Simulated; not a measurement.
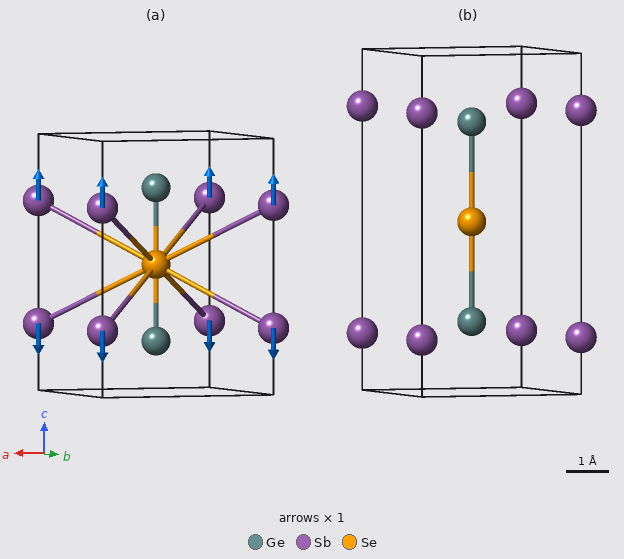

The structure of solid Ge₂Sb₂Se (a generated structure, set up in P4/mmm) (coarse preliminary run) before (left) and after (right) a relaxation, at one scale. The blue arrows give the displacements (the part carried along by the change of the cell is left out), at their true length.

Style: ball-and-stick. Shown: the cell of the calculation, from a free direction.

These are results of DFT PBE, scalar-relativistic, plane waves, PAW, not measurements.

Input file:
```yaml
crystal:
  lattice:
    - [4.44472259, 0.0, 0.0]
    - [0.0, 4.44472259, 0.0]
    - [0.0, 0.0, 6.24611828]
  atoms:
    - { symbol: Ge, position: [0.5, 0.5, 0.20099766] }
    - { symbol: Ge, position: [0.5, 0.5, 0.79900234] }
    - { symbol: Sb, position: [0.0, 0.0, 0.740032] }
    - { symbol: Sb, position: [0.0, 0.0, 0.259968] }
    - { symbol: Se, position: [0.5, 0.5, 0.5] }
basis:
  ecutwfc: 420
kpoints:
  mp_grid: { grid: [4, 4, 4] }
hamiltonian:
  xc: pbe
scf:
  occupations: { method: gaussian, width: 0.1 }
  lower_state_search: "off"
output:
  forces: true
  stress: true
  eigenvalues: true
relax:
  adjacent_minimum: "off"
  f_tol: 0.04
  max_steps: 70
  cell: { stress_tol: 0.4 }
```

Launched with:
```bash
dft run input.yaml --threads 1 --pin off --max-ram 2560MiB --backend cpu --events-out ev --progress --plain --runs-dir out
```

What changed between the two?

The largest moves relative to the cell, 0.77 Å, are those of Sb3 and Sb4. Sb3 goes along +c. By element the largest moves are Sb 0.77 Å, Ge 0.05 Å. Se stays in place. The drawn cell changes as follows: a = b 4.445 → 4.135 Å (−7.0 %), c 6.246 → 8.308 Å (+33.0 %); the volume changes by +15.1 %. Some distances before and after: Ge1–Ge2 2.511 → 3.442 Å, Ge1–Se5 1.868 → 2.433 Å, Sb3–Se5 3.482 → 4.025 Å, Sb3–Sb4 3.248 → 2.776 Å. The space group stays P4/mmm (No. 123). The energy falls by 1518 meV per atom in 13 accepted moves (17 points after the start). The largest force component goes from 14 to 0.0049 eV/Å. Pressure: 25.77 GPa at the start and −0.01 GPa at the end. The line search rejected the trial steps at points 13, 15 of the run, counted from 0. The SCF was repeated twice at an unchanged geometry on a basis and grid sized afresh for the cell, which shifted the energy by 21.2 meV per atom at most.

Limits of the set-up: without a dispersion correction the spacing of layers or molecules that only dispersion holds together is unreliable.

Time and hardware: a run of the PBE cell relaxation behind this (5 atoms in its input) took 3.9 min on one thread of Intel Xeon Platinum 8259CL (Skylake/Cascade Lake), with a peak memory of 0.53 GiB. The host was shared, so the time is rough. The program was a development build.
